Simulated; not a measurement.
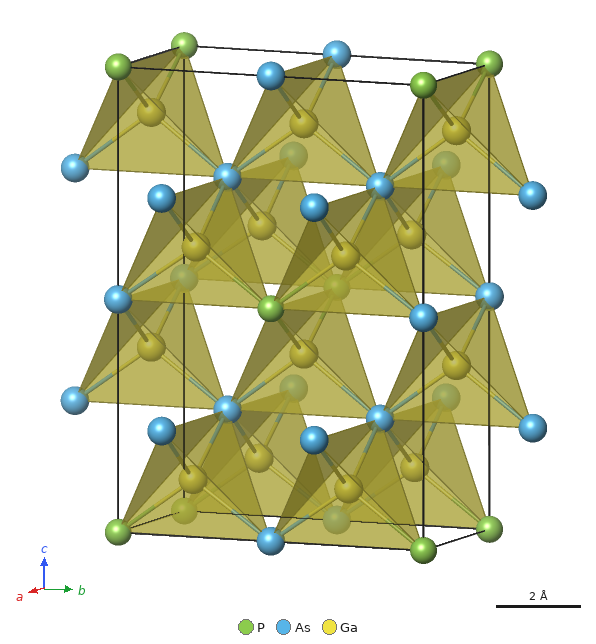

An orthographic polyhedral view of the structure, slightly off an axis. One conventional unit cell is outlined, and atoms on its boundary appear in each equivalent place. Some atoms of the next cells are drawn as well.

Ga$_{4}$As$_{3}$P, space group Amm2 (No. 38), a = 3.970 Å, b = 7.938 Å, c = 11.216 Å, α = 90.00°, β = 90.00°, γ = 90.00°. The structure comes from a structure type filled with these elements by a generator (whether the compound takes this form wasn't checked). Earlier steps of the study may have refined or changed the cell and positions. It was the input of a calculation with the program.

This one geometry was computed with an electronic-structure code (DFT, plane waves, PAW) at five levels of theory: HSE06, PBE0, PBE with spin-orbit coupling, PBE and r2SCAN. It was relaxed beforehand with r2SCAN.

Which level gives the highest pressure at this volume, and what does that say about its equilibrium volume?

Answer. Highest: PBE with spin-orbit coupling (2.7 GPa) and PBE (2.7 GPa), which points to the largest equilibrium volume. Lowest, with the smallest volume: PBE0 (0.4 GPa) and r2SCAN (0.0 GPa). Levels within 0.5 GPa of each other can't be told apart.

How does the band gap change with the level of theory?

Answer. PBE with spin-orbit coupling: a gap of 0.65 eV, direct; PBE: a gap of 0.74 eV, direct; r2SCAN: a gap of 1.23 eV, direct; HSE06: a gap of 1.66 eV, direct; PBE0: a gap of 2.31 eV, direct.

Collect the results in a table.

Answer.
| level | cutoff (eV) | k-mesh of the run's cell | gap (eV) | pressure (GPa) |
| --- | --- | --- | --- | --- |
| HSE06 | 420 | 4×2×2 | 1.66 | 0.6 |
| PBE0 | 420 | 4×2×2 | 2.31 | 0.4 |
| PBE with spin-orbit coupling | 420 | 6×4×4 | 0.65 | 2.7 |
| PBE | 420 | 6×4×4 | 0.74 | 2.7 |
| r2SCAN | 500 | 6×4×4 | 1.23 | 0.0 |

Gaps are taken on the k-mesh, the band path or extra points of each run.

Time and hardware: 5 timed runs behind this (inputs of 8 atoms) took 23 s to 2.1 min of wall time each (median 95 s), on 4 threads of Arm Neoverse V1. Of these: r2SCAN single point, 23 s; PBE band structure, 28 s; PBE0 single point, 1.9 min; HSE06 single point, 2.1 min. Launch command: `dft run input.yaml --threads 4 --pin off --max-ram 6451MiB --backend cpu --events-out ev --progress --plain --runs-dir out`. This isn't a like-for-like benchmark. The hosts were shared, so the times are rough. The program was a development build.
